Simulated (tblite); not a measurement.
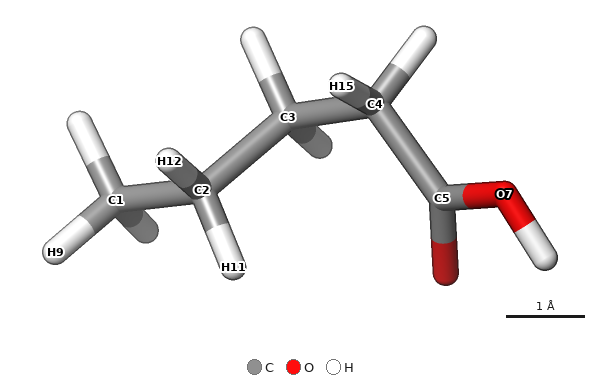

Fig. 1: The structure as given in the input (stick view, seen at a tilt; atoms are numbered from 1 in the order of the input). Bond lengths as drawn: C–C 1.50 to 1.53 Å, C–H 1.09 to 1.11 Å, C–O 1.23 to 1.34 Å and H–O 0.97 Å.

# C$_{5}$H$_{10}$O$_{2}$: geometry relaxation

System: C$_{5}$H$_{10}$O$_{2}$, SMILES CCCCC(=O)O.
Method: GFN2-xTB geometry optimisation, gas phase (tblite 0.8.0).

### Input file
```
{"job": {"xc": "GFN2-xTB", "basis": "xTB", "kind": "relax"}, "charge": 0, "multiplicity": 1}
C     -2.363900    -0.642900    -0.401000
C     -0.942700    -0.701700     0.090500
C     -0.368700     0.687700     0.380200
C      1.053700     0.659700     0.899800
C      2.062000     0.285400    -0.140900
O      1.893600     0.253200    -1.357900
O      3.269000     0.007800     0.381400
H     -2.430100    -0.067400    -1.329500
H     -2.749900    -1.651300    -0.587600
H     -3.028400    -0.163600     0.342900
H     -0.327700    -1.224100    -0.648400
H     -0.909200    -1.310400     1.018100
H     -1.016600     1.186600     1.134000
H     -0.423100     1.297800    -0.537800
H      1.123100    -0.055900     1.735800
H      1.321900     1.646300     1.297200
H      3.830200    -0.195200    -0.389400
```

The first line tells a small driver script what to run in tblite; the rest is the geometry in Å.

Run on 1 CPU thread, shared host.

Launched with:
```bash
OMP_NUM_THREADS=1 python <driver script> task.json out
```

### Log
```
step      E/eV     max force
  0    -651.69888    2.003
  1    -651.72883    2.497
  2    -651.76358    0.348
  3    -651.76889    0.287
  4    -651.77799    0.274
  5    -651.78175    0.246
  6    -651.78578    0.120
  7    -651.78743    0.082
  8    -651.78805    0.057
  9    -651.78833    0.043
 10    -651.78861    0.033
 11    -651.78861    0.033
 12    -651.78872    0.026
 13    -651.78887    0.055
 14    -651.78892    0.049
 15    -651.78899    0.046
 16    -651.78912    0.011
 17    -651.78913    0.009
 18    -651.78916    0.010
 19    -651.78917    0.008
 20    -651.78919    0.010
 21    -651.78920    0.011
 22    -651.78922    0.009
 23    -651.78923    0.009
 24    -651.78924    0.012
 25    -651.78925    0.014
 26    -651.78928    0.013
 27    -651.78933    0.019
 28    -651.78938    0.023
 29    -651.78943    0.021
 30    -651.78948    0.020
 31    -651.78954    0.023
 32    -651.78961    0.024
 33    -651.78969    0.025
 34    -651.78977    0.026
 35    -651.78983    0.028
 36    -651.78991    0.031
 37    -651.79001    0.034
 38    -651.79013    0.042
 39    -651.79028    0.045
 40    -651.79043    0.029
 41    -651.79055    0.028
 42    -651.79064    0.023
 43    -651.79070    0.045
 44    -651.79076    0.063
 45    -651.79086    0.032
 46    -651.79099    0.033
 47    -651.79107    0.031
 48    -651.79119    0.035
 49    -651.79130    0.025
 50    -651.79140    0.021
 51    -651.79147    0.019
 52    -651.79153    0.022
 53    -651.79159    0.022
 54    -651.79162    0.069
 55    -651.79171    0.020
 56    -651.79175    0.013
 57    -651.79180    0.015
 58    -651.79183    0.014
 59    -651.79188    0.013
 60    -651.79191    0.010
 61    -651.79192    0.008
 62    -651.79192    0.011
 63    -651.79193    0.006
 64    -651.79194    0.006
 65    -651.79194    0.006
 66    -651.79195    0.005
 67    -651.79195    0.004
 68    -651.79196    0.005
 69    -651.79196    0.005
 70    -651.79196    0.005
 71    -651.79197    0.004
```

### Trajectory as extended XYZ (Å, eV, eV/Å), 12 frames, from step=0 to step=71
```
17
Properties=species:S:1:pos:R:3:forces:R:3 step=0 energy=-651.69888
C    -2.3639   -0.6429   -0.4010   -0.8680   0.1610  -0.0280
C    -0.9427   -0.7017    0.0905    0.5150  -0.3660   0.5810
C    -0.3687    0.6877    0.3802   -0.8310   0.4260  -0.1450
C     1.0537    0.6597    0.8998   -0.0610  -0.1900   0.4320
C     2.0620    0.2854   -0.1409   -0.0250   0.0520  -1.7850
O     1.8936    0.2532   -1.3579    0.0950   0.0530   2.0000
O     3.2690    0.0078    0.3814   -0.2100  -0.0340  -0.5050
H    -2.4301   -0.0674   -1.3295    0.0020  -0.1330   0.1690
H    -2.7499   -1.6513   -0.5876    0.0870   0.2460   0.0050
H    -3.0284   -0.1636    0.3429    0.3480  -0.2040  -0.3360
H    -0.3277   -1.2241   -0.6484    0.0320   0.1790   0.0190
H    -0.9092   -1.3104    1.0181    0.0200   0.2810  -0.3240
H    -1.0166    1.1866    1.1340    0.3230  -0.2660  -0.3440
H    -0.4231    1.2978   -0.5378    0.1040  -0.2400   0.2570
H     1.1231   -0.0559    1.7358    0.1390   0.1910  -0.2250
H     1.3219    1.6463    1.2972    0.0950  -0.1240  -0.0970
H     3.8302   -0.1952   -0.3894    0.2340  -0.0310   0.3230
17
Properties=species:S:1:pos:R:3:forces:R:3 step=6 energy=-651.78578
C    -2.3768   -0.6445   -0.4016   -0.0340   0.0050  -0.0050
C    -0.9423   -0.7062    0.1000    0.0540   0.0020   0.0260
C    -0.3888    0.6872    0.3794    0.0420   0.0730   0.0440
C     1.0434    0.6546    0.9055    0.1110  -0.0240   0.0160
C     2.0500    0.2940   -0.1552    0.0230  -0.0810  -0.0700
O     1.8506    0.2643   -1.3382   -0.0430   0.0280  -0.1080
O     3.2569    0.0053    0.3611   -0.0350   0.0170   0.0140
H    -2.4327   -0.0738   -1.3241    0.0060   0.0180  -0.0370
H    -2.7565   -1.6437   -0.5933   -0.0260  -0.0390  -0.0050
H    -3.0186   -0.1667    0.3346   -0.0260   0.0070   0.0240
H    -0.3181   -1.1971   -0.6458    0.0350  -0.0170  -0.0360
H    -0.9024   -1.2974    1.0176   -0.0020  -0.0360   0.0140
H    -1.0169    1.1787    1.1232   -0.0560   0.0370   0.0150
H    -0.4151    1.2802   -0.5354    0.0000  -0.0100  -0.0310
H     1.1450   -0.0531    1.7281    0.0140  -0.0440   0.0440
H     1.3355    1.6356    1.2868   -0.0140   0.0450   0.0100
H     3.8797   -0.2052   -0.3554   -0.0500   0.0200   0.0840
17
Properties=species:S:1:pos:R:3:forces:R:3 step=12 energy=-651.78872
C    -2.3772   -0.6447   -0.4017    0.0090   0.0010   0.0030
C    -0.9396   -0.7054    0.1015   -0.0050  -0.0030   0.0020
C    -0.3865    0.6902    0.3836   -0.0160  -0.0110   0.0020
C     1.0480    0.6530    0.9070   -0.0220   0.0030  -0.0080
C     2.0462    0.2901   -0.1633   -0.0170   0.0130  -0.0130
O     1.8435    0.2673   -1.3463    0.0100  -0.0030   0.0040
O     3.2495    0.0059    0.3609   -0.0230  -0.0100   0.0070
H    -2.4322   -0.0736   -1.3257    0.0060  -0.0030   0.0060
H    -2.7591   -1.6448   -0.5938    0.0100   0.0080   0.0060
H    -3.0201   -0.1670    0.3353    0.0030  -0.0040  -0.0050
H    -0.3142   -1.1944   -0.6471    0.0000   0.0080   0.0090
H    -0.9013   -1.3003    1.0178    0.0040  -0.0120  -0.0120
H    -1.0214    1.1830    1.1229    0.0070   0.0150  -0.0040
H    -0.4130    1.2769   -0.5364    0.0140  -0.0010   0.0130
H     1.1505   -0.0564    1.7305    0.0160   0.0080  -0.0150
H     1.3375    1.6371    1.2859    0.0130  -0.0130  -0.0050
H     3.8826   -0.2048   -0.3438   -0.0090   0.0040   0.0100
17
Properties=species:S:1:pos:R:3:forces:R:3 step=19 energy=-651.78917
C    -2.3760   -0.6450   -0.4010   -0.0040   0.0000  -0.0010
C    -0.9394   -0.7053    0.1029   -0.0050   0.0010  -0.0020
C    -0.3882    0.6906    0.3854   -0.0010   0.0020   0.0010
C     1.0462    0.6532    0.9055    0.0010   0.0000  -0.0060
C     2.0423    0.2903   -0.1660    0.0040   0.0040   0.0060
O     1.8444    0.2687   -1.3496   -0.0050   0.0050   0.0000
O     3.2424    0.0027    0.3633   -0.0010  -0.0070   0.0000
H    -2.4297   -0.0739   -1.3248    0.0010  -0.0020   0.0020
H    -2.7569   -1.6452   -0.5931    0.0030   0.0020   0.0000
H    -3.0200   -0.1675    0.3350    0.0020  -0.0030  -0.0010
H    -0.3130   -1.1914   -0.6463    0.0050   0.0030  -0.0030
H    -0.9001   -1.3045    1.0161    0.0040   0.0030   0.0060
H    -1.0218    1.1876    1.1228   -0.0020  -0.0010   0.0010
H    -0.4113    1.2764   -0.5352   -0.0040  -0.0010   0.0020
H     1.1550   -0.0570    1.7272   -0.0030   0.0040  -0.0020
H     1.3403    1.6361    1.2837   -0.0010  -0.0030  -0.0020
H     3.8790   -0.2041   -0.3389    0.0050  -0.0060   0.0010
17
Properties=species:S:1:pos:R:3:forces:R:3 step=25 energy=-651.78925
C    -2.3754   -0.6457   -0.4008    0.0010  -0.0020   0.0000
C    -0.9389   -0.7048    0.1034   -0.0010   0.0050  -0.0020
C    -0.3894    0.6916    0.3859    0.0030   0.0040  -0.0010
C     1.0457    0.6538    0.9043    0.0010   0.0030   0.0050
C     2.0418    0.2907   -0.1668   -0.0040   0.0010   0.0040
O     1.8435    0.2732   -1.3504    0.0120   0.0020  -0.0060
O     3.2403   -0.0024    0.3635   -0.0060  -0.0020  -0.0030
H    -2.4286   -0.0747   -1.3248   -0.0020  -0.0030   0.0050
H    -2.7554   -1.6462   -0.5932    0.0020   0.0010   0.0000
H    -3.0201   -0.1689    0.3352    0.0030  -0.0030  -0.0040
H    -0.3112   -1.1881   -0.6467   -0.0010  -0.0050   0.0030
H    -0.8978   -1.3036    1.0170    0.0000  -0.0010  -0.0040
H    -1.0227    1.1882    1.1239    0.0040  -0.0030  -0.0010
H    -0.4140    1.2767   -0.5349   -0.0020   0.0060   0.0010
H     1.1546   -0.0560    1.7259   -0.0020  -0.0030   0.0060
H     1.3407    1.6362    1.2824   -0.0010   0.0090   0.0010
H     3.8796   -0.2081   -0.3366   -0.0050  -0.0060  -0.0040
17
Properties=species:S:1:pos:R:3:forces:R:3 step=32 energy=-651.78961
C    -2.3712   -0.6517   -0.4002    0.0050   0.0020  -0.0020
C    -0.9346   -0.7004    0.1033    0.0120  -0.0090   0.0040
C    -0.3920    0.6987    0.3867   -0.0060  -0.0100   0.0000
C     1.0444    0.6612    0.9014   -0.0080   0.0050   0.0010
C     2.0400    0.2951   -0.1697   -0.0020  -0.0120  -0.0050
O     1.8524    0.3006   -1.3553   -0.0100   0.0130   0.0170
O     3.2275   -0.0323    0.3647    0.0110   0.0010   0.0070
H    -2.4276   -0.0808   -1.3233   -0.0050   0.0090  -0.0200
H    -2.7444   -1.6541   -0.5935    0.0000  -0.0120   0.0010
H    -3.0193   -0.1791    0.3345   -0.0060   0.0020   0.0150
H    -0.3039   -1.1815   -0.6460   -0.0040   0.0040  -0.0040
H    -0.8882   -1.2995    1.0165   -0.0070   0.0020   0.0000
H    -1.0236    1.1884    1.1307   -0.0030   0.0010   0.0000
H    -0.4259    1.2885   -0.5308    0.0150  -0.0030   0.0000
H     1.1494   -0.0481    1.7247    0.0180   0.0120  -0.0080
H     1.3407    1.6443    1.2771   -0.0010   0.0020   0.0000
H     3.8690   -0.2374   -0.3337   -0.0090  -0.0070  -0.0030
17
Properties=species:S:1:pos:R:3:forces:R:3 step=38 energy=-651.79013
C    -2.3655   -0.6597   -0.4017   -0.0020  -0.0020   0.0050
C    -0.9283   -0.6957    0.1019   -0.0040   0.0050  -0.0040
C    -0.3955    0.7063    0.3889    0.0130   0.0010   0.0080
C     1.0425    0.6744    0.9001    0.0180  -0.0080   0.0040
C     2.0363    0.3018   -0.1698    0.0160   0.0380  -0.0080
O     1.8616    0.3482   -1.3563   -0.0090  -0.0080  -0.0070
O     3.2080   -0.0770    0.3665   -0.0150  -0.0130  -0.0090
H    -2.4302   -0.0892   -1.3257   -0.0010  -0.0080   0.0180
H    -2.7266   -1.6676   -0.5932   -0.0040   0.0100  -0.0060
H    -3.0169   -0.1961    0.3368   -0.0010   0.0030  -0.0130
H    -0.2945   -1.1708   -0.6484    0.0050  -0.0030  -0.0010
H    -0.8789   -1.2942    1.0153    0.0030  -0.0070  -0.0090
H    -1.0272    1.1876    1.1382   -0.0070   0.0050  -0.0090
H    -0.4327    1.3021   -0.5247    0.0020  -0.0150   0.0000
H     1.1549   -0.0311    1.7243   -0.0050   0.0070   0.0310
H     1.3391    1.6607    1.2678   -0.0100  -0.0050  -0.0010
H     3.8469   -0.2875   -0.3326    0.0000   0.0000   0.0010
17
Properties=species:S:1:pos:R:3:forces:R:3 step=45 energy=-651.79086
C    -2.3585   -0.6695   -0.4016   -0.0050   0.0020  -0.0050
C    -0.9195   -0.6916    0.0998   -0.0160  -0.0020   0.0010
C    -0.3959    0.7125    0.3934   -0.0040   0.0050  -0.0070
C     1.0434    0.6902    0.9028   -0.0070   0.0050   0.0060
C     2.0331    0.3155   -0.1712   -0.0170  -0.0160   0.0220
O     1.8703    0.4076   -1.3567    0.0030   0.0100   0.0000
O     3.1798   -0.1341    0.3627    0.0050  -0.0020   0.0010
H    -2.4339   -0.0994   -1.3247    0.0170   0.0040   0.0090
H    -2.7079   -1.6812   -0.5954   -0.0020   0.0140   0.0050
H    -3.0164   -0.2142    0.3367    0.0180  -0.0070  -0.0050
H    -0.2817   -1.1590   -0.6524   -0.0040   0.0010   0.0000
H    -0.8658   -1.2939    1.0098    0.0140  -0.0150   0.0080
H    -1.0328    1.1892    1.1415    0.0040  -0.0050  -0.0010
H    -0.4351    1.3104   -0.5184   -0.0020  -0.0050  -0.0160
H     1.1627   -0.0034    1.7364   -0.0050  -0.0070   0.0000
H     1.3324    1.6827    1.2588    0.0020   0.0160  -0.0040
H     3.8189   -0.3498   -0.3345    0.0000   0.0020  -0.0130
17
Properties=species:S:1:pos:R:3:forces:R:3 step=51 energy=-651.79147
C    -2.3511   -0.6761   -0.4003    0.0040   0.0040   0.0030
C    -0.9119   -0.6922    0.1005    0.0080  -0.0020  -0.0040
C    -0.3970    0.7158    0.3944    0.0000  -0.0060   0.0010
C     1.0419    0.7045    0.9076   -0.0050  -0.0030  -0.0020
C     2.0290    0.3238   -0.1663   -0.0100  -0.0090  -0.0080
O     1.8775    0.4589   -1.3495    0.0140   0.0040   0.0000
O     3.1558   -0.1831    0.3582   -0.0070   0.0080  -0.0020
H    -2.4262   -0.1023   -1.3209    0.0060   0.0030  -0.0010
H    -2.6972   -1.6879   -0.5977    0.0040   0.0020  -0.0020
H    -3.0116   -0.2264    0.3380    0.0090   0.0050   0.0130
H    -0.2738   -1.1514   -0.6564    0.0060  -0.0050  -0.0050
H    -0.8484   -1.3015    1.0059   -0.0040   0.0180   0.0060
H    -1.0366    1.1909    1.1410   -0.0090  -0.0070  -0.0070
H    -0.4367    1.3105   -0.5200   -0.0050  -0.0070   0.0060
H     1.1628    0.0199    1.7483    0.0000   0.0030  -0.0020
H     1.3255    1.7043    1.2485   -0.0030  -0.0070   0.0030
H     3.7909   -0.3957   -0.3440   -0.0060  -0.0010   0.0020
17
Properties=species:S:1:pos:R:3:forces:R:3 step=58 energy=-651.79183
C    -2.3420   -0.6823   -0.3989    0.0040   0.0000  -0.0020
C    -0.9025   -0.6916    0.0989    0.0070   0.0010   0.0060
C    -0.3994    0.7195    0.3952    0.0010   0.0020  -0.0030
C     1.0393    0.7169    0.9085    0.0000   0.0030  -0.0030
C     2.0243    0.3318   -0.1659    0.0070   0.0070  -0.0060
O     1.8922    0.5083   -1.3462    0.0000  -0.0030   0.0140
O     3.1272   -0.2286    0.3544   -0.0080   0.0010  -0.0060
H    -2.4202   -0.1058   -1.3172   -0.0060   0.0090  -0.0060
H    -2.6824   -1.6950   -0.5997   -0.0070  -0.0060   0.0000
H    -3.0022   -0.2382    0.3432    0.0010   0.0020   0.0030
H    -0.2621   -1.1457   -0.6597    0.0000  -0.0020   0.0120
H    -0.8346   -1.2985    1.0053    0.0020  -0.0050  -0.0020
H    -1.0444    1.1880    1.1412   -0.0020  -0.0050   0.0010
H    -0.4437    1.3152   -0.5179    0.0020   0.0030  -0.0060
H     1.1628    0.0400    1.7549    0.0020  -0.0010  -0.0120
H     1.3193    1.7210    1.2395   -0.0040  -0.0040   0.0030
H     3.7613   -0.4428   -0.3484    0.0000  -0.0020   0.0050
17
Properties=species:S:1:pos:R:3:forces:R:3 step=64 energy=-651.79194
C    -2.3370   -0.6859   -0.3986    0.0000   0.0000   0.0010
C    -0.8971   -0.6910    0.0987   -0.0010  -0.0030   0.0000
C    -0.4003    0.7223    0.3950   -0.0020  -0.0010  -0.0010
C     1.0383    0.7250    0.9080    0.0000  -0.0010   0.0000
C     2.0226    0.3379   -0.1661    0.0040   0.0040  -0.0010
O     1.9006    0.5349   -1.3441    0.0030   0.0010  -0.0010
O     3.1101   -0.2532    0.3520   -0.0010   0.0020   0.0000
H    -2.4193   -0.1068   -1.3154    0.0010  -0.0010   0.0010
H    -2.6755   -1.6992   -0.6007    0.0000   0.0020  -0.0010
H    -2.9969   -0.2450    0.3458   -0.0010  -0.0010   0.0000
H    -0.2543   -1.1438   -0.6584    0.0000   0.0000  -0.0030
H    -0.8270   -1.2982    1.0047   -0.0020   0.0010   0.0040
H    -1.0480    1.1859    1.1416    0.0020   0.0040   0.0010
H    -0.4472    1.3188   -0.5175    0.0000  -0.0010  -0.0030
H     1.1636    0.0494    1.7548    0.0010  -0.0020   0.0010
H     1.3151    1.7307    1.2364   -0.0010  -0.0010   0.0020
H     3.7452   -0.4696   -0.3491   -0.0020  -0.0010   0.0000
17
Properties=species:S:1:pos:R:3:forces:R:3 step=71 energy=-651.79197
C    -2.3362   -0.6868   -0.3981   -0.0020   0.0000   0.0010
C    -0.8962   -0.6915    0.0993   -0.0030   0.0010  -0.0020
C    -0.4004    0.7224    0.3943    0.0000  -0.0010   0.0010
C     1.0382    0.7268    0.9078    0.0020  -0.0010   0.0000
C     2.0232    0.3410   -0.1661    0.0020  -0.0010  -0.0010
O     1.9045    0.5433   -1.3436    0.0010   0.0030   0.0010
O     3.1066   -0.2581    0.3515    0.0000  -0.0010  -0.0010
H    -2.4186   -0.1069   -1.3143    0.0000  -0.0010   0.0020
H    -2.6747   -1.6999   -0.6014    0.0020   0.0010   0.0010
H    -2.9961   -0.2471    0.3469   -0.0020   0.0000  -0.0010
H    -0.2534   -1.1437   -0.6582    0.0000  -0.0030   0.0030
H    -0.8261   -1.2982    1.0058    0.0000   0.0020  -0.0020
H    -1.0476    1.1869    1.1407   -0.0030   0.0010  -0.0020
H    -0.4479    1.3177   -0.5192    0.0020  -0.0010   0.0020
H     1.1643    0.0506    1.7542   -0.0020  -0.0020   0.0000
H     1.3128    1.7326    1.2374    0.0020   0.0010  -0.0010
H     3.7407   -0.4770   -0.3497    0.0010   0.0020   0.0000
```

### Results in brief

| quantity | value |
| --- | --- |
| outcome | converged |
| total energy | −651.7920 eV |
| peak memory | 0.18 GiB |

The GFN2-xTB geometry optimisation behind this (17 atoms in its input) took 0.3 s of wall time on one thread of Arm Neoverse V2. The machine was shared with other jobs, which can slow a run.
